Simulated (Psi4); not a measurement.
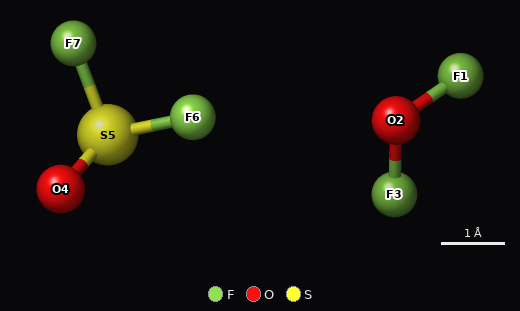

**Figure 1.** The structure (ball-and-stick view, seen on its broad side; atoms are numbered from 1 in the order of the input).

**Interaction calculation of SO$_{2}$F$_{4}$ (part 1 of 2)**

The run: interaction calculation of SO$_{2}$F$_{4}$, SMILES FOF.O=S(F)F. Method and program: B97-3c/def2-mTZVP, RKS (Psi4 1.11).

Log:
```
Psi4 1.11 release

  //>>>>>>>>>>>>>>>>>>>>>>>>>>>>>>>>>>>//
  //   ManyBody Setup: N-Body Levels 2 //
  //<<<<<<<<<<<<<<<<<<<<<<<<<<<<<<<<<<<//

    Model chemistry "(auto)" (§A):          3
        Number of 1-body computations:      2 (nocp: 2, cp: 0, vmfc_compute: 0)
        Number of 2-body computations:      1 (nocp: 1, cp: 0, vmfc_compute: 0)

    -----------------------------------------------------------------------
                               Psi4 1.11 release

    h
    h
    h

    -----------------------------------------------------------------------

    Memory:     1.5 GiB
    Threads:    1
                ecpint, einsums, f̶o̶r̶t̶e̶, gauxc, gcp, g̶d̶m̶a̶, geometric, g̶p̶u̶_̶d̶f̶c̶c̶,
                i̶n̶t̶e̶g̶r̶a̶t̶o̶r̶x̶x̶, i̶p̶i̶, libefp, m̶d̶i̶, m̶p̶2̶d̶, m̶r̶c̶c̶, ooo,
                o̶p̶e̶n̶f̶e̶r̶m̶i̶o̶n̶p̶s̶i̶4̶, pcmsolver, p̶s̶i̶4̶f̶o̶c̶k̶c̶i̶, p̶s̶i̶x̶a̶s̶,
                p̶y̶e̶i̶n̶s̶u̶m̶s̶, r̶e̶s̶p̶, s̶i̶m̶i̶n̶t̶, s̶n̶s̶m̶p̶2̶,
                v̶2̶r̶d̶m̶_̶c̶a̶s̶s̶c̶f̶

   => Loading Basis Set <=

    Name: DEF2-MTZVP
    Role: ORBITAL
    Keyword: BASIS

   => B973C: Empirical Dispersion <=

        s6 =       1.000000
        s8 =       1.500000
        a1 =       0.370000
        a2 =       4.100000
        s9 =       1.000000

         ---------------------------------------------------------
                                   SCF
                              RKS Reference
                        1 Threads,   1525 MiB Core
         ---------------------------------------------------------

  ==> Geometry <==

    Molecular point group: c1
    Full point group: C1

    Geometry (in Bohr), charge = 0, multiplicity = 1:

       Center              X                  Y                   Z               Mass
    ------------   -----------------  -----------------  -----------------  -----------------
         F            1.806937223902    -0.624611176248     0.927666554987    18.998403162730
         O            0.001379500072     1.029711765762     0.113515848356    15.994914619570
         F           -1.808316723973    -0.405100589514    -1.041182403343    18.998403162730

  Running in c1 symmetry.

  Rotational constants: A =      2.20027  B =      0.37290  C =      0.31886 [cm^-1]
  Rotational constants: A =  65962.46551  B =  11179.34969  C =   9559.24445 [MHz]
  Nuclear repulsion =   75.433387251189387

  Charge       = 0
  Multiplicity = 1
  Electrons    = 26
  Nalpha       = 13
  Nbeta        = 13

  ==> Algorithm <==

  SCF Algorithm Type is DF.
  DIIS enabled.
  MOM disabled.
  Fractional occupation disabled.
  Guess Type is SAD.
  Energy threshold   = 1.00e-06
  Density threshold  = 1.00e-06
  Integral threshold = 1.00e-12

  ==> Primary Basis <==

  Basis Set: DEF2-MTZVP
    Blend: DEF2-MTZVP
    Number of shells: 28
    Number of basis functions: 62
    Number of Cartesian functions: 66
    Spherical Harmonics?: true
    Max angular momentum: 2

  ==> DFT Potential <==

   => LibXC <=

    Version 7.1.2

   => Composite Functional: B973C <=

    Deriv               =              1
    GGA                 =           TRUE
    Meta                =          FALSE

    Exchange Hybrid     =          FALSE
    MP2 Hybrid          =          FALSE

   => Exchange-Correlation Functionals <=

   => LibXC Density Thresholds  <==

    XC_GGA_XC_B97_3C:  1.00E-14

   => Molecular Quadrature <=

    Radial Scheme          =       TREUTLER
    Pruning Scheme         =           NONE
    Nuclear Scheme         =       TREUTLER

    Blocking Scheme        =         OCTREE
    BS radius alpha        =              1
    Pruning alpha          =              1
    Radial Points          =             75
    Spherical Points       =            302
    Total Points           =          65822
    Total Blocks           =            554
    Max Points             =            254
    Max Functions          =             60
    Weights Tolerance      =       1.00E-15

   => Loading Basis Set <=

    Name: (DEF2-MTZVP AUX)
    Role: JKFIT
    Keyword: DF_BASIS_SCF

  ==> Integral Setup <==

  DFHelper Memory: AOs need 0.008 GiB; user supplied 1.014 GiB.
  SCF_SUBTYPE=INCORE selected. In-core MEM_DF algorithm will be used.
  Using in-core AOs.

  ==> MemDFJK: Density-Fitted J/K Matrices <==

    J tasked:                   Yes
    K tasked:                    No
    wK tasked:                   No
    Memory [MiB]:              1038
    Algorithm:                 Core
    Schwarz Cutoff:           1E-12
    Mask sparsity (%):       0.8325
    Fitting Condition:        1E-10

   => Auxiliary Basis Set <=

  Basis Set: (DEF2-MTZVP AUX)
    Blend: DEF2-UNIVERSAL-JKFIT
    Number of shells: 75
    Number of basis functions: 231
    Number of Cartesian functions: 279
    Spherical Harmonics?: true
    Max angular momentum: 4

  Cached 100.0% of DFT collocation blocks in 0.104 [GiB].

  Minimum eigenvalue in the overlap matrix is 2.4086550449E-03.
  Reciprocal condition number of the overlap matrix is 5.2690148815E-04.
    Using symmetric orthogonalization.

  ==> Pre-Iterations <==

  SCF Guess: Superposition of Atomic Densities via on-the-fly atomic UHF (no occupation information).

   -------------------------
    Irrep   Nso     Nmo
   -------------------------
     A         62      62
   -------------------------
    Total      62      62
   -------------------------

  ==> Iterations <==

                           Total Energy        Delta E     RMS |[F,P]|

   @DF-RKS iter SAD:  -274.35484262226430   -2.74355e+02   0.00000e+00
   @DF-RKS iter   1:  -274.55269168577610   -1.97849e-01   5.11977e-03 ADIIS/DIIS
   @DF-RKS iter   2:  -274.53028083109507    2.24109e-02   6.85426e-03 ADIIS/DIIS
   @DF-RKS iter   3:  -274.56424649418312   -3.39657e-02   3.53687e-03 ADIIS/DIIS
   @DF-RKS iter   4:  -274.58041848269306   -1.61720e-02   3.77501e-04 ADIIS/DIIS
   @DF-RKS iter   5:  -274.58060348702855   -1.85004e-04   6.88919e-05 DIIS
   @DF-RKS iter   6:  -274.58060977196925   -6.28494e-06   6.46604e-06 DIIS
   @DF-RKS iter   7:  -274.58060973853657    3.34327e-08   8.24544e-06 DIIS
   @DF-RKS iter   8:  -274.58060982577791   -8.72413e-08   6.88593e-07 DIIS
  Energy and wave function converged.

  ==> Post-Iterations <==

   Electrons on quadrature grid:
      Ntotal   =   26.0000139009 ; deviation = 1.390e-05

    Orbital Energies [Eh]
    ---------------------

    Doubly Occupied:

       1A    -24.325030     2A    -24.324814     3A    -18.958369
       4A     -1.271633     5A     -1.152947     6A     -0.860476
       7A     -0.590103     8A     -0.528486     9A     -0.492982
      10A     -0.401587    11A     -0.395167    12A     -0.391021
      13A     -0.269992

    Virtual:

      14A     -0.125245    15A     -0.084070    16A      0.266877
      17A      0.323392    18A      0.340739    19A      0.342278
      20A      0.371748    21A      0.376781    22A      0.399698
      23A      0.412282    24A      0.455649    25A      0.594452
      26A      0.642632    27A      0.647483    28A      0.653975
      29A      0.680545    30A      0.696542    31A      1.067257
      32A      1.144704    33A      1.599621    34A      1.619526
      35A      1.725196    36A      1.853343    37A      1.925176
      38A      1.940665    39A      1.959848    40A      2.069663
      41A      2.075338    42A      2.099060    43A      2.257166
      44A      2.291886    45A      2.449074    46A      2.489926
      47A      2.574776    48A      2.575463    49A      2.681208
      50A      2.829189    51A      2.838020    52A      3.057611
      53A      3.117785    54A      3.145146    55A      3.229558
      56A      3.546665    57A      3.758312    58A      4.582602
      59A      4.725615    60A     42.942149    61A     56.485673
      62A     56.738778

    Final Occupation by Irrep:
              A
    DOCC [    13 ]
    NA   [    13 ]
    NB   [    13 ]

  @DF-RKS Final Energy:  -274.58060982577791

   => Energetics <=

    Nuclear Repulsion Energy =             75.4333872511893873
    One-Electron Energy =                -531.5494772751268329
    Two-Electron Energy =                 210.6876744433723161
    DFT Exchange-Correlation Energy =     -29.1467760126828352
    Empirical Dispersion Energy =          -0.0054182325299353
    VV10 Nonlocal Energy =                  0.0000000000000000
    Total Energy =                       -274.5806098257779126

Computation Completed

Properties will be evaluated at   0.000000,   0.000000,   0.000000 [a0]

Properties computed using the SCF density matrix

 Multipole Moments:

 ------------------------------------------------------------------------------------
     Multipole            Electronic (a.u.)      Nuclear  (a.u.)        Total (a.u.)
 ------------------------------------------------------------------------------------

 L = 1.  Multiply by 2.5417464519 to convert [e a0] to [Debye]
 Dipole X            :          0.0023731           -0.0013795            0.0009936
 Dipole Y            :          1.0967384           -1.0297118            0.0670266
 Dipole Z            :          0.1214031           -0.1135158            0.0078872
 Magnitude           :                                                    0.0674964

 ------------------------------------------------------------------------------------

	total time  =          2 seconds =       0.03 minutes

    Psi4 run time: 0:00:01.23

    -----------------------------------------------------------------------
                               Psi4 1.11 release

    h
    h
    h

    -----------------------------------------------------------------------

    Memory:     1.5 GiB
    Threads:    1
                ecpint, einsums, f̶o̶r̶t̶e̶, gauxc, gcp, g̶d̶m̶a̶, geometric, g̶p̶u̶_̶d̶f̶c̶c̶,
                i̶n̶t̶e̶g̶r̶a̶t̶o̶r̶x̶x̶, i̶p̶i̶, libefp, m̶d̶i̶, m̶p̶2̶d̶, m̶r̶c̶c̶, ooo,
                o̶p̶e̶n̶f̶e̶r̶m̶i̶o̶n̶p̶s̶i̶4̶, pcmsolver, p̶s̶i̶4̶f̶o̶c̶k̶c̶i̶, p̶s̶i̶x̶a̶s̶,
                p̶y̶e̶i̶n̶s̶u̶m̶s̶, r̶e̶s̶p̶, s̶i̶m̶i̶n̶t̶, s̶n̶s̶m̶p̶2̶,
                v̶2̶r̶d̶m̶_̶c̶a̶s̶s̶c̶f̶

  ==> Geometry <==

    Molecular point group: c1
    Full point group: C1

    Geometry (in Bohr), charge = 0, multiplicity = 1:

       Center              X                  Y                   Z               Mass
    ------------   -----------------  -----------------  -----------------  -----------------
         O           -3.349256098455     7.699821379007    -7.091858689924    15.994914619570
         S           -1.178943437889     6.127040119311    -7.013850795466    31.972071174400
         F           -0.729679948823     5.441012843986    -4.127407522396    18.998403162730
         F            1.198880048513     7.954669844286    -7.113647232151    18.998403162730

  Running in c1 symmetry.

  Rotational constants: A =      0.27490  B =      0.00787  C =      0.00772 [cm^-1]
  Rotational constants: A =   8241.20876  B =    235.82155  C =    231.33141 [MHz]
  Nuclear repulsion =  193.929321879120494

  Charge       = 0
  Multiplicity = 1
  Electrons    = 42
  Nalpha       = 21
  Nbeta        = 21

  ==> Primary Basis <==

  Basis Set: DEF2-MTZVP
    Blend: DEF2-MTZVP
    Number of shells: 38
    Number of basis functions: 84
    Number of Cartesian functions: 89
    Spherical Harmonics?: true
    Max angular momentum: 2

   => Molecular Quadrature <=

    Radial Scheme          =       TREUTLER
    Pruning Scheme         =           NONE
    Nuclear Scheme         =       TREUTLER

    Blocking Scheme        =         OCTREE
    BS radius alpha        =              1
    Pruning alpha          =              1
    Radial Points          =             75
    Spherical Points       =            302
    Total Points           =          86898
    Total Blocks           =            701
    Max Points             =            256
    Max Functions          =             80
    Weights Tolerance      =       1.00E-15

  ==> Integral Setup <==

  DFHelper Memory: AOs need 0.021 GiB; user supplied 0.944 GiB.
  SCF_SUBTYPE=INCORE selected. In-core MEM_DF algorithm will be used.
  Using in-core AOs.

  ==> MemDFJK: Density-Fitted J/K Matrices <==

    J tasked:                   Yes
    K tasked:                    No
    wK tasked:                   No
    Memory [MiB]:               966
    Algorithm:                 Core
    Schwarz Cutoff:           1E-12
    Mask sparsity (%):       1.3322
    Fitting Condition:        1E-10

   => Auxiliary Basis Set <=

  Basis Set: (DEF2-MTZVP AUX)
    Blend: DEF2-UNIVERSAL-JKFIT
    Number of shells: 113
    Number of basis functions: 359
    Number of Cartesian functions: 434
    Spherical Harmonics?: true
    Max angular momentum: 4

  Cached 100.0% of DFT collocation blocks in 0.174 [GiB].

  Minimum eigenvalue in the overlap matrix is 2.3465820905E-03.
  Reciprocal condition number of the overlap matrix is 4.7784040539E-04.
    Using symmetric orthogonalization.

  ==> Pre-Iterations <==
```

Run time: the Psi4 run behind this (7 atoms in its input) took 9.9 s (wall time) on one thread of Intel Xeon 6975P-C (Granite Rapids). Launch command: `psi4 -i job.dat -o job.out -n 1`. The host was shared with other jobs, which can slow a run.
